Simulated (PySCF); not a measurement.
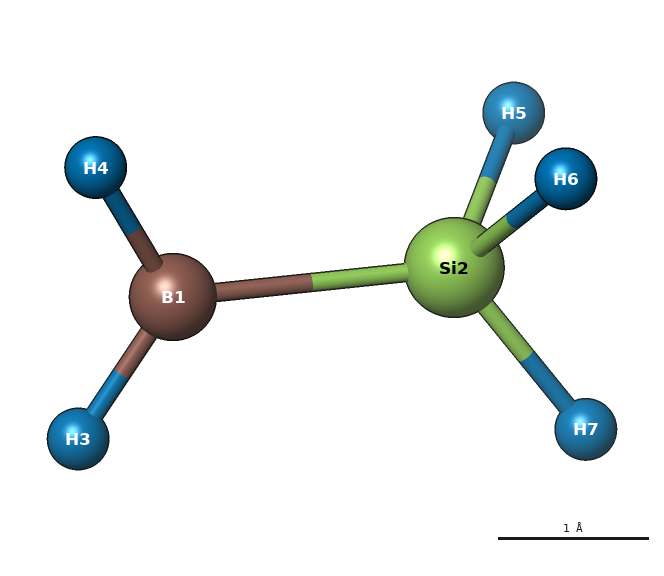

Atoms carry their numbers in the input. Geometry: a frame of a GFN2-xTB molecular-dynamics simulation, not a minimum.

Give the bond lengths.

```json
{"bond": "B1–Si2", "length (Å)": "1.940", "order": "single"}
{"bond": "B1–H3", "length (Å)": "1.160", "order": "single"}
{"bond": "B1–H4", "length (Å)": "1.192", "order": "single"}
{"bond": "Si2–H5", "length (Å)": "1.548", "order": "single"}
{"bond": "Si2–H6", "length (Å)": "1.514", "order": "single"}
{"bond": "Si2–H7", "length (Å)": "1.434", "order": "single"}
```

Timing: the PBE0/pcSseg-1 NMR shielding run behind this (7 atoms in its input) took 4.5 s on one thread (processor not recorded).
